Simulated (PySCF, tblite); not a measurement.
# C₅H₅SSe radical: geometry, infrared bands and EPR parameters

Aim: predict the infrared bands and EPR parameters of C₅H₅SSe radical (`[CH2]c1ccc([SeH])s1`).

Computed with tblite 0.8.0 and PySCF 2.14.0, with density-fitted response routines of our own, on a single molecule in the gas phase. Atoms count from 0, in the outputs and in this text.

## (1) The starting structure

12 atoms, charge 0, multiplicity 2; geometry from: force field or distance geometry start.

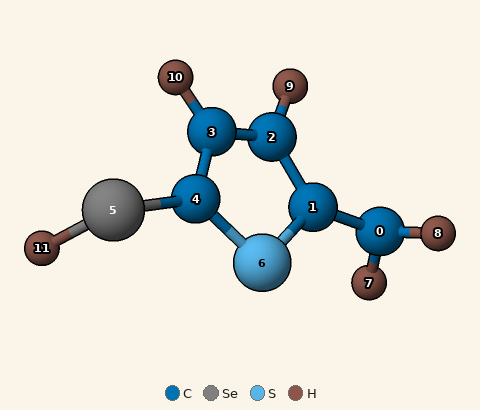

The starting geometry (carbon blue, selenium grey, sulfur blue, hydrogen brown), atoms numbered; sticks join atoms by distance.

## (2) Geometry optimisation with GFN2-xTB

The job: settings as JSON, then the geometry in Å.

```
{"job": {"kind": "relax", "xc": "GFN2-xTB", "basis": "xTB"}, "charge": 0, "multiplicity": 2}
C     -2.567300    -0.424700     0.197600
C     -1.143200    -0.163100     0.015600
C     -0.436300     1.005200     0.055600
C      0.884600     0.941400    -0.149100
C      1.409600    -0.307900    -0.335800
Se     3.261200    -0.724200    -0.647400
S      0.120100    -1.294000    -0.271300
H     -2.821100    -1.089000     1.031700
H     -3.114700    -0.641400    -0.739400
H     -0.975500     1.969100     0.230300
H      1.535100     1.830800    -0.138800
H      3.848700    -1.102800     0.724800
```

Launch:

```
> OMP_NUM_THREADS=1 python probes_run.py task.json out
```

This one command runs all jobs of the session in turn.

The log of the run:

```text
step      E/eV     max force
  0    -531.21354    5.949
  1    -531.78966    1.777
  2    -531.93667    1.019
  3    -532.00543    0.631
  4    -532.04901    0.658
  5    -532.08302    0.545
  6    -532.11276    0.699
  7    -532.14028    0.634
  8    -532.16189    0.353
  9    -532.17863    0.425
 10    -532.19861    0.445
 11    -532.22398    0.602
 12    -532.25663    0.569
 13    -532.29691    0.720
 14    -532.35165    0.855
 15    -532.43615    0.917
 16    -532.54572    1.098
 17    -532.67589    1.342
 18    -532.71714    1.332
 19    -532.81076    1.838
 20    -532.90100    0.715
 21    -532.96400    0.468
 22    -533.05824    0.463
 23    -533.04479    2.042
 24    -533.09294    0.695
 25    -533.10566    0.323
 26    -533.12448    0.265
 27    -533.14632    0.225
 28    -533.14975    0.158
 29    -533.15343    0.137
 30    -533.15511    0.110
 31    -533.15704    0.113
 32    -533.15863    0.112
 33    -533.16049    0.119
 34    -533.16250    0.147
 35    -533.16507    0.149
 36    -533.16838    0.177
 37    -533.17276    0.263
 38    -533.17840    0.301
 39    -533.18502    0.232
 40    -533.19098    0.234
 41    -533.19571    0.225
 42    -533.20007    0.191
 43    -533.20478    0.190
 44    -533.20716    0.274
 45    -533.20094    0.522
 46    -533.21281    0.106
 47    -533.21421    0.085
 48    -533.21641    0.094
 49    -533.21715    0.083
 50    -533.21868    0.081
 51    -533.21932    0.080
 52    -533.22017    0.060
 53    -533.22075    0.063
 54    -533.22154    0.084
 55    -533.22230    0.105
 56    -533.22313    0.106
 57    -533.22400    0.084
 58    -533.22503    0.077
 59    -533.22613    0.082
 60    -533.22706    0.072
 61    -533.22774    0.072
 62    -533.22832    0.066
 63    -533.22908    0.079
 64    -533.23013    0.103
 65    -533.23118    0.098
 66    -533.23187    0.055
 67    -533.23224    0.050
 68    -533.23252    0.050
 69    -533.23283    0.078
 70    -533.23317    0.065
 71    -533.23357    0.050
 72    -533.23375    0.045
 73    -533.23416    0.042
 74    -533.23442    0.030
 75    -533.23458    0.021
 76    -533.23466    0.022
 77    -533.23473    0.022
 78    -533.23479    0.041
 79    -533.23485    0.017
 80    -533.23491    0.016
 81    -533.23500    0.017
 82    -533.23504    0.015
 83    -533.23509    0.012
 84    -533.23510    0.012
 85    -533.23512    0.011
 86    -533.23514    0.010
 87    -533.23518    0.013
 88    -533.23521    0.010
 89    -533.23522    0.007
```

The steps of the relaxation: (not every step is listed)

```csv
step,energy from step 0 (eV),largest force (eV/Å)
0,0.0000,5.9489
1,-0.5761,1.7766
2,-0.7231,1.0191
3,-0.7919,0.6307
4,-0.8355,0.6581
5,-0.8695,0.5446
6,-0.8992,0.6994
7,-0.9267,0.6337
8,-0.9484,0.3529
15,-1.2226,0.9165
22,-1.8447,0.4635
29,-1.9399,0.1372
36,-1.9548,0.1767
43,-1.9912,0.1899
50,-2.0051,0.0809
57,-2.0105,0.0844
64,-2.0166,0.1029
71,-2.0200,0.0495
78,-2.0213,0.0412
84,-2.0216,0.0122
85,-2.0216,0.0111
86,-2.0216,0.0099
87,-2.0216,0.0132
88,-2.0217,0.0104
89,-2.0217,0.0067
```

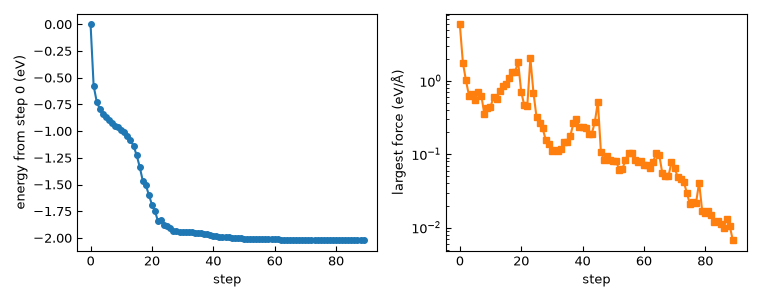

Energy and largest force along the relaxation.

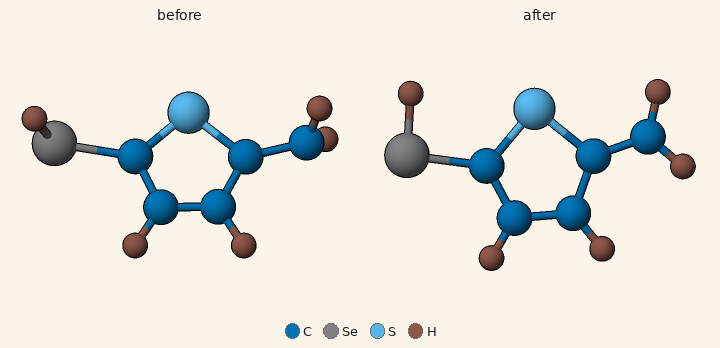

The geometry before (left) and after (right).

Distances of close pairs at the start and the end, largest changes first:

| bond | before (Å) | after (Å) | change (Å) |
| --- | --- | --- | --- |
| C4–S6 | 1.625 | 1.738 | +0.113 |
| C0–C1 | 1.459 | 1.353 | -0.106 |
| Se5–H11 | 1.540 | 1.446 | -0.094 |
| C1–S6 | 1.720 | 1.772 | +0.052 |
| C1–C2 | 1.366 | 1.416 | +0.050 |
| C2–H9 | 1.118 | 1.074 | -0.044 |
| C2–C3 | 1.338 | 1.379 | +0.041 |
| C4–Se5 | 1.923 | 1.885 | -0.039 |

The next job starts from the end point, and lists it.

## (3) Harmonic vibrations with GFN2-xTB

The job: settings as JSON, then the geometry in Å.

```
{"job": {"kind": "ir", "xc": "GFN2-xTB", "basis": "xTB"}, "charge": 0, "multiplicity": 2}
C     -2.304471    -0.625891     0.223856
C     -1.017687    -0.229197     0.089437
C     -0.510526     1.061373    -0.195900
C      0.865349     1.121271    -0.269015
C      1.482458    -0.096697    -0.045577
Se     3.341106    -0.408372    -0.067111
S      0.333041    -1.362897     0.263308
H     -2.563086    -1.645350     0.440265
H     -3.104494     0.082660     0.110881
H     -1.164901     1.901898    -0.336619
H      1.426497     2.017091    -0.477635
H      3.217914    -1.816574     0.238084
```

The log of the run:

```text
mode    cm-1     km/mol
  1      86.3      1.83
  2     116.2     12.15
  3     159.8      1.42
  4     238.0      0.56
  5     280.5      0.20
  6     327.1      0.59
  7     413.3      1.06
  8     514.2      0.12
  9     556.0      5.89
 10     563.5      0.21
 11     647.1      0.14
 12     698.0     13.88
 13     742.7     27.47
 14     745.6     19.68
 15     764.8     23.42
 16     833.0      2.80
 17     906.3     24.70
 18     949.4      2.38
 19    1086.2      9.68
 20    1158.8      3.82
 21    1224.3     10.28
 22    1359.1     11.44
 23    1405.9      9.14
 24    1417.4      1.63
 25    1535.7     19.54
 26    2057.1    303.12
 27    3104.4     10.32
 28    3124.2      0.83
 29    3139.0     13.41
 30    3162.4     17.11
```

The strongest bands and the atoms that carry them (share of the mass-weighted mode):

```csv
cm⁻¹,km/mol,atoms
698,13.9,"H11 25 %, C3 21 %, S6 15 %"
743,27.5,"H9 61 %, C2 21 %"
746,19.7,"H11 66 %, C3 19 %"
765,23.4,"H7 44 %, H8 29 %, C0 22 %"
906,24.7,"C4 60 %, H10 11 %"
1536,19.5,"C1 49 %, C0 35 %"
2057,303.1,H11 99 %
3162,17.1,"H7 61 %, H8 28 %"
```

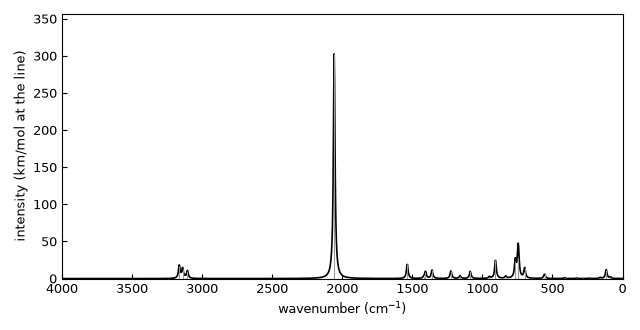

The infrared spectrum from these modes, unscaled. Lines are broadened to a width of 14 cm⁻¹ (Lorentzian).

## (4) EPR parameters: B3LYP/def2-TZVP-core+pcH-1

The job, as its differences from that of step 3:

```diff
@@ -1,2 +1,2 @@
-{"job": {"kind": "ir", "xc": "GFN2-xTB", "basis": "xTB"}, "charge": 0, "multiplicity": 2}
+{"job": {"kind": "epr", "basis": "pcH-1"}, "charge": 0, "multiplicity": 2}
 C     -2.304471    -0.625891     0.223856
```

Level: UKS B3LYP, def2-TZVP-core on Se, pcH-1 on C H S, non-relativistic, mean-field spin-orbit, GIAO.

The log of the run:

```text
UKS, coarse grid
  cycle   1  E = -2993.21056876  |g| = 1.48e+00
  cycle   2  E = -2993.13538049  |g| = 7.34e-01
  cycle   3  E = -2993.11945754  |g| = 5.78e-01
  cycle   4  E = -2993.27456968  |g| = 1.93e-01
  cycle   5  E = -2993.29323878  |g| = 5.23e-02
  cycle   6  E = -2993.29459293  |g| = 2.23e-02
  cycle   7  E = -2993.29491314  |g| = 8.48e-03
  cycle   8  E = -2993.29497066  |g| = 4.05e-03
  cycle   9  E = -2993.29499588  |g| = 2.15e-03
  cycle  10  E = -2993.29499959  |g| = 6.92e-04
UKS, final grid
  cycle   1  E = -2993.29500633  |g| = 7.56e-04
  cycle   2  E = -2993.29500581  |g| = 1.26e-03
  cycle   3  E = -2993.29500663  |g| = 1.98e-04
  cycle   4  E = -2993.29500665  |g| = 4.13e-05
  cycle   5  E = -2993.29500665  |g| = 2.33e-05
E = -2993.29500665 Eh   <S^2> = 0.7795 (exact 0.7500)
g shifts (ppm)      1          2          3
  rmc          -161       -161       -161
  gc             -5         43         31
  oz_so        -656       1961       7095
  total        -823       1843       6964
hyperfine (MHz)  atom isotope    a_iso     a_fc   dipolar eigenvalues
    0   13C      45.38      45.59    -44.18    -43.07     87.25
    1   13C     -39.98     -39.93    -23.04      9.02     14.02
    2   13C      34.34      34.55    -30.31    -29.81     60.12
    3   13C     -27.20     -27.20    -16.17      7.09      9.08
    4   13C      45.92      44.71    -32.96    -31.36     64.32
    5  77Se      -0.28       5.31    -43.68    -25.41     69.08
    6   33S       1.60       1.63     -7.19     -3.34     10.54
    7    1H     -35.39     -35.37    -20.78     -0.39     21.16
    8    1H     -34.59     -34.56    -19.60     -0.86     20.45
    9    1H     -25.05     -25.02    -13.10     -1.28     14.37
   10    1H       6.36       6.33     -3.10     -0.30      3.40
   11    1H      -2.48      -2.52     -1.21     -0.54      1.76
```

Wall time 3 min (1 thread of Arm Neoverse V1, shared host); peak memory 1.3 GiB.

Principal g values 2.00150, 2.00416, 2.00928; g(iso) = 2.00498, against 2.00232 for a free electron.

Hyperfine couplings; where a row names several nuclei, a(iso) is their mean (it holds for fast rotation or exchange) and the dipolar term the largest among them:

```csv
nuclei,isotope,a(iso) (MHz),"a(iso) (G, at g = 2.0023)",largest dipolar term (MHz)
C4,13C,45.9,16.4,64.3
C0,13C,45.4,16.2,87.3
C1,13C,-40.0,-14.3,-23.0
"H7, H8",1H,-35.0,-12.5,21.2
C2,13C,34.3,12.3,60.1
C3,13C,-27.2,-9.7,-16.2
H9,1H,-25.0,-8.9,14.4
H10,1H,6.4,2.3,3.4
H11,1H,-2.5,-0.9,1.8
S6,33S,1.6,0.6,10.5
Se5,77Se,-0.3,-0.1,69.1
```

Mulliken spin populations:

| atom | value (e) |
| --- | --- |
| C0 | 0.58 |
| C1 | -0.19 |
| C2 | 0.38 |
| C3 | -0.15 |
| C4 | 0.34 |
| Se5 | 0.05 |
| S6 | 0.04 |
| H7 | -0.03 |
| H8 | -0.03 |
| H9 | -0.02 |
| H10 | 0.00 |
| H11 | 0.00 |

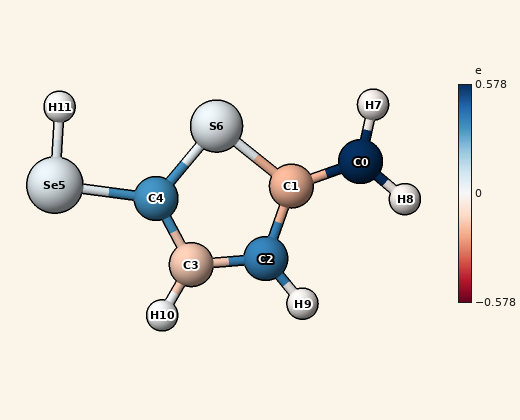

Mulliken spin populations, as colours on the atoms.

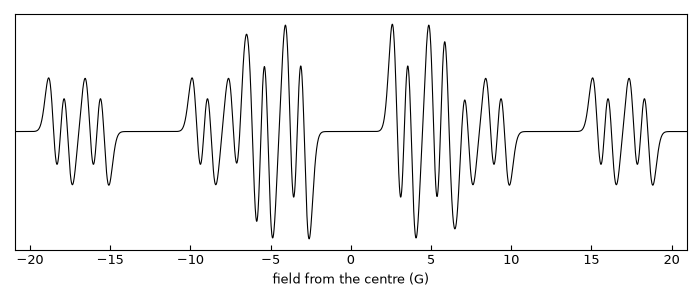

First-order isotropic spectrum (first derivative, main isotopes with spin only, couplings over 0.8 MHz, Gaussian width 0.3 G; couplings of the frozen geometry, rotation of groups not averaged beyond the rows shown).

Orbitals, density, ELF and potential are computed afterwards from the orbital file.

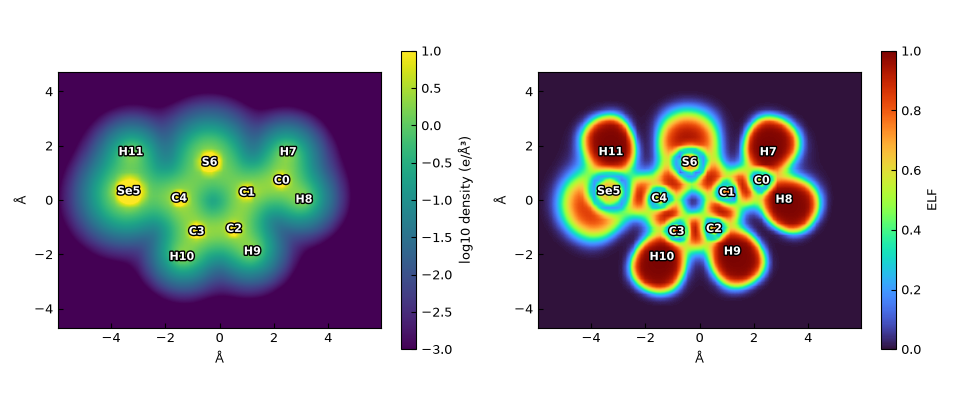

Density (left) and ELF (right) in a plane through or near 12 of the atoms.

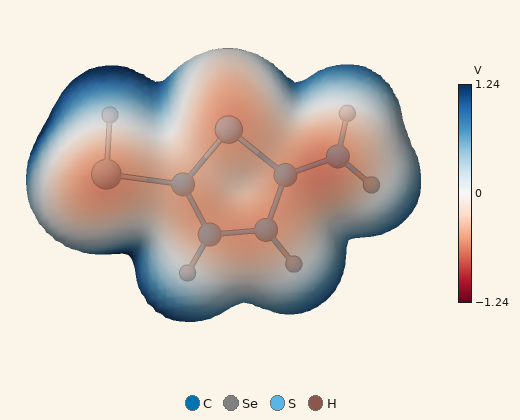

The potential that a unit positive charge feels on the 0.002 e/bohr³ surface, from -0.61 V near C0 to 1.24 V near H11.

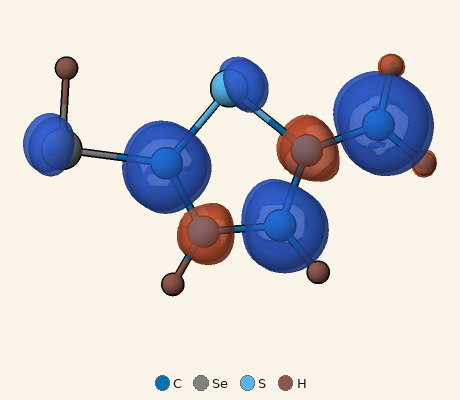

Spin density at ±0.02 e/Å³ (alpha excess blue, beta excess red).

## (5) Results

```
                                                                  quantity                  value
                                 strongest single infrared mode (GFN2-xTB)  2057 cm⁻¹, 303 km/mol
                                              zero-point energy (GFN2-xTB)          47.6 kcal/mol
                                                            g(iso) (B3LYP)                2.00498
                                                                      ⟨S²⟩     0.780 (exact 0.75)
                                        largest a(iso) (averaged by class)    13C on C4, 45.9 MHz
potential on the surface of density 0.002 e/bohr³, 1st and 99th percentile     -0.61 V and 1.24 V
```

In words: The optimisation took 89 steps and gained 2.022 eV; among the close pairs (by a distance rule), C4–S6 changed most, from 1.625 to 1.738 Å. All 30 modes are real, so the xTB geometry is a minimum. The strongest single mode, at 2057 cm⁻¹, moves mainly H11. Unscaled tight-binding wavenumbers are off by several per cent, some by more. Its intensities can rank the bands wrongly. C0 carries the largest spin population, 0.58 e. The isotropic g lies 2.7 ppt above the free-electron value. The hyperfine terms hold no scalar relativity, which the heavier nuclei need. These values are for one conformer; the search (at its own cheap level) found 1 more, at 0.36 kcal/mol, and measured spectra average over such forms.
